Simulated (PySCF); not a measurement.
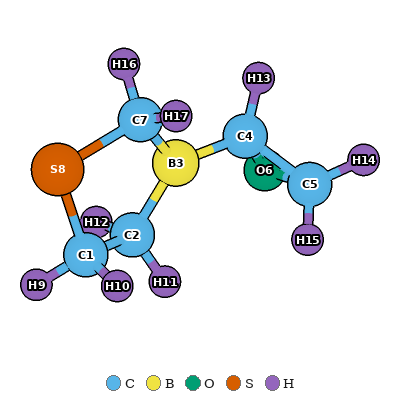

Geometry used (C₅H₉BOS, SMILES C1CB([C@H]2CO2)CS1).

Kohn-Sham orbital energies near the frontier, ωB97X-D/def2-SVPD with PySCF 2.14.0, at a GFN2-xTB geometry (no frequency check), isolated molecule; empty levels in grey, levels within 0.03 eV side by side.

Question: Where do the frontier orbitals lie?

Answer: HOMO at −8.05 eV, LUMO at 0.68 eV, 8.73 eV apart.

Question: How far below the HOMO does the next level lie?

Answer: 1.79 eV.

Question: List the levels with the atoms that carry most of them (a dash for levels above zero or within 0.03 eV of another, where shares mean little).

Answer:
| orbital | energy (eV) | Löwdin shares |
| --- | --- | --- |
| LUMO+1 | 1.73 | – |
| LUMO | 0.68 | – |
| HOMO | −8.05 | S8 70 %, C7 10 %, C1 10 % |
| HOMO−1 | −9.84 | O6 47 %, S8 14 %, C4 11 % |
| HOMO−2 | −10.51 | S8 42 %, O6 16 %, C1 10 % |

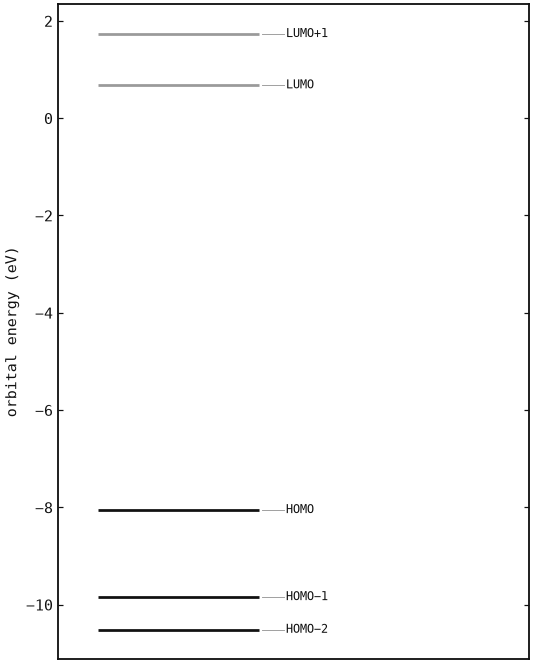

Known limits of this run: the tight-binding geometry is rougher than a DFT one and adds to the error; one conformer of a flexible molecule; empty levels above zero depend strongly on the basis.

The TDDFT wB97X-D/def2-SVPD run behind this (17 atoms in its input) took 98 s (wall time) on one thread (processor not recorded).
